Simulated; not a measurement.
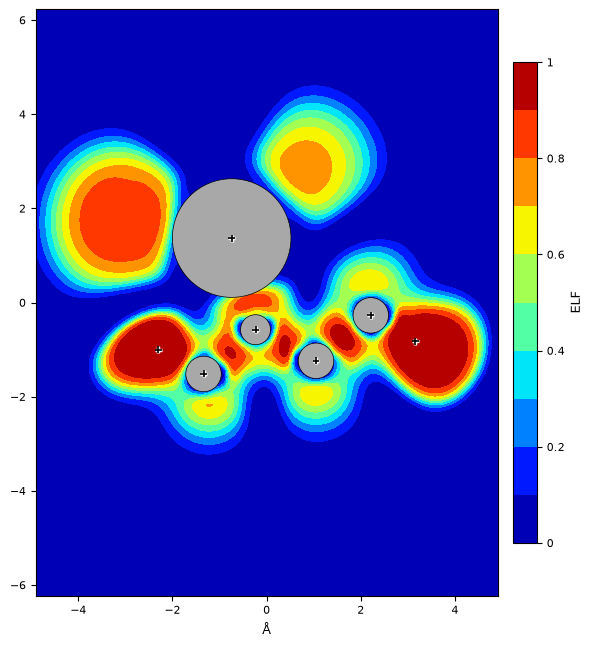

The ELF on a plane through atoms (crosses mark nuclei in the plane; grey discs cover the cores).

Theory: RKS PBE0-D4/def2-TZVPP.

Candidates:
A. C4H16N4Ti (SMILES C[NH][Ti]([NH]C)([NH]C)[NH]C)
B. C9H21B (SMILES CC(C)B(C(C)C)C(C)C)
C. C6H16Cl2N2Zr

### Which system is this?

Candidate C: C6H16Cl2N2Zr on the plane of atoms Zr5, C4 and H19, which holds C, N, Zr and H. C–N (1.45 Å): the ELF peaks at about 0.90 between the atoms; a covalent bond. C–C (1.51 Å): the ELF peaks at about 0.95 between the atoms: a covalent bond.

Time and hardware: 3 timed runs behind this (PBE0-D4/def2-TZVPP single point) took 2.2 to 17 s of wall time each, on one NVIDIA H100 GPU, with 4 to 11 threads of AMD EPYC 7R13. Shared hosts and GPUs; development build.
